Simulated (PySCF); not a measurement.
## Geometry relaxation of C$_{2}$

C$_{2}$, multiplicity 3, computed with PBE0-D3(BJ)/def2-SVP geometry optimisation, gas phase (PySCF 2.14.0).

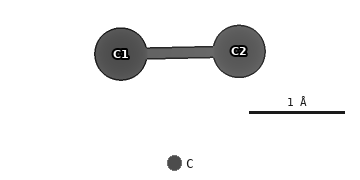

Fig. 1: The structure as given in the input (ball-and-stick view, seen at a tilt; atoms are numbered from 1 in the order of the input).

## Key numbers

```tsv
quantity	value
outcome	converged
total energy	−75.754252 hartree
⟨S²⟩	2.004
dipole moment	0.00 D
point group	Dinfh
hardware	1 CPU thread, shared host
wall time	1.3 s
peak memory	0.38 GiB
```

## Input file
```
{"job": {"xc": "PBE0", "basis": "def2-SVP", "d3": "d3bj", "grid": 1, "kind": "geom"}, "charge": 0, "multiplicity": 3}
C      1.106687     0.034085    -0.284994
C     -0.135187    -0.018986    -0.167085
```

The first line tells a small driver script what to run in PySCF; the rest is the geometry in Å.

Launch command:
```bash
OMP_NUM_THREADS=1 python <driver script> task.json out
```

## The program's output
```
step   0  E = -75.74913453  max force = 0.094221
step   1  E = -75.75424576  max force = 0.002849
step   2  E = -75.75425151  max force = 0.000468
step   3  E = -75.75425167  max force = 0.000033
optimisation converged
```

## Trajectory as extended XYZ (Å, eV, eV/Å), 4 frames, from step=0 to step=3
```
2
Properties=species:S:1:pos:R:3:forces:R:3 step=0 energy=-2061.23894
C     1.1067    0.0341   -0.2850    4.8450   0.2088  -0.4603
C    -0.1352   -0.0190   -0.1671   -4.8450  -0.2088   0.4603
2
Properties=species:S:1:pos:R:3:forces:R:3 step=1 energy=-2061.37802
C     1.1348    0.0358   -0.2878    0.1465   0.0077  -0.0142
C    -0.1652   -0.0203   -0.1643   -0.1465  -0.0077   0.0142
2
Properties=species:S:1:pos:R:3:forces:R:3 step=2 energy=-2061.37818
C     1.1357    0.0360   -0.2879    0.0241   0.0024  -0.0026
C    -0.1661   -0.0205   -0.1641   -0.0241  -0.0024   0.0026
2
Properties=species:S:1:pos:R:3:forces:R:3 step=3 energy=-2061.37819
C     1.1359    0.0363   -0.2880   -0.0017   0.0011  -0.0001
C    -0.1663   -0.0207   -0.1641    0.0017  -0.0011   0.0001
```

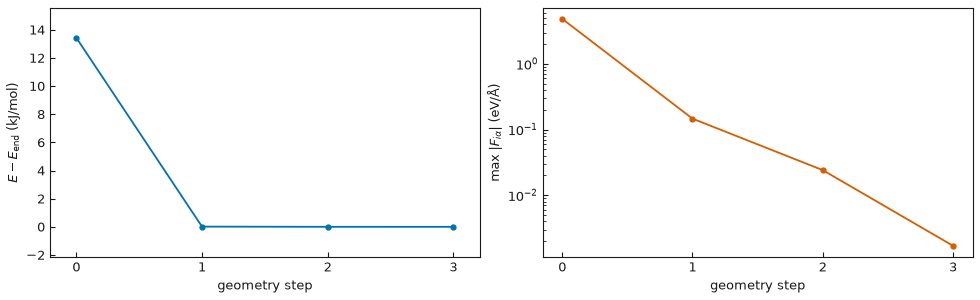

Fig. 2: Progress of the relaxation, step by step (steps are counted from 0).

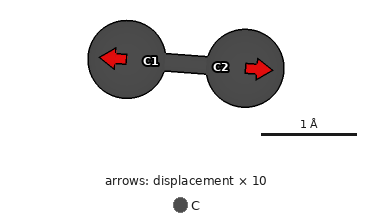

Fig. 3: The starting structure with the displacements as red arrows, magnified 10 times (ball-and-stick view, seen at a tilt). The two geometries are laid on each other by the best rigid fit. The largest moves after the best rigid fit, 0.030 Å, are those of C1 and C2. Among the contacts that change: C1–C2 1.249 → 1.309 Å. The energy falls by 13.4 kJ/mol in 3 geometry steps. The largest force component goes from 4.8 to 0.0017 eV/Å. (Atoms are counted from 1 in the order of the input.)

Hardware used: one thread of Arm Neoverse N1. The machine was shared with other jobs.
